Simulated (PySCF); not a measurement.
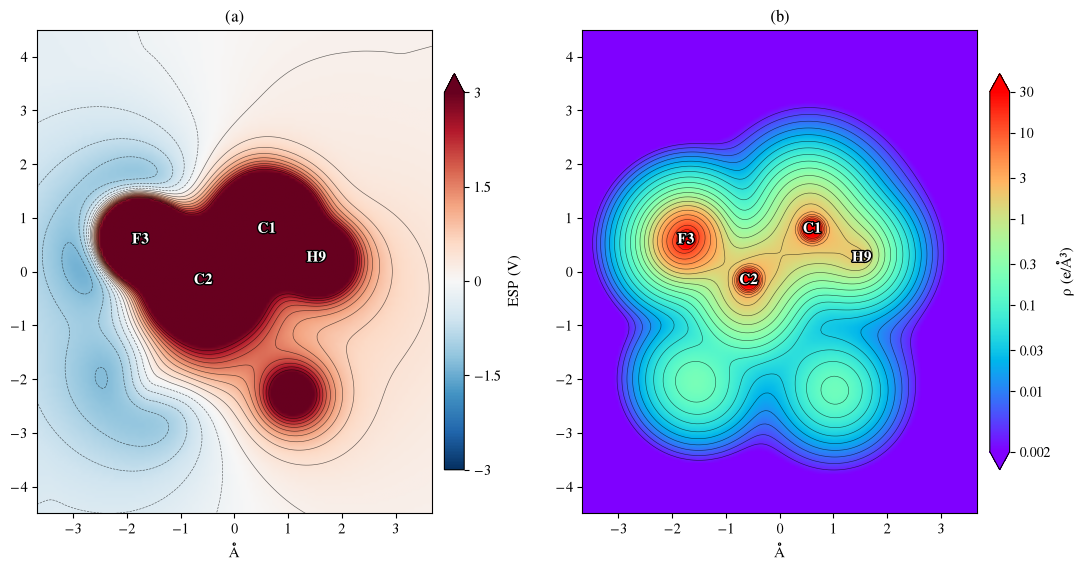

C4H8F2. (a) electrostatic potential; (b) electron density on the plane of atoms C1, C2 and F3.

Geometry: GFN2-xTB, NEB image 0 of 0 to 8.

The calculation used PySCF, PBE0/pcSseg-1, SCF density, gas phase, non-relativistic.

```xyz
14

C     1.2917    0.5833    0.7598
C     0.7166    0.3617   -0.6300
F     1.7237   -0.1374   -1.4371
C    -0.4537   -0.6282   -0.6646
C    -1.5236   -0.3484    0.3789
F    -1.0432   -0.5522   -1.9144
H     1.5118   -0.3702    1.2335
H     2.2179    1.1454    0.6700
H     0.5984    1.1464    1.3752
H     0.4067    1.3087   -1.0906
H    -0.0679   -1.6526   -0.5800
H    -2.3864   -0.9773    0.1731
H    -1.1568   -0.5718    1.3751
H    -1.8360    0.6920    0.3289
```

Interpret the plot.

Answer. Atoms in the plane: C, F and H. C–F (1.38 Å): the density is about 2.1 e/Å³ at the midpoint, with its minimum of 1.6 e/Å³ about 0.5 Å from C. C–C (1.52 Å): ρ at the midpoint is about 1.7 e/Å³. C–H (1.08 Å): the density is about 2 e/Å³ at the midpoint. Outside the dense part of the molecule the potential is most negative (−1.4 V) near F3.

Timing: the PBE0/pcSseg-1 NMR shielding run behind this (14 atoms in its input) took 54 s on one thread (processor not recorded).
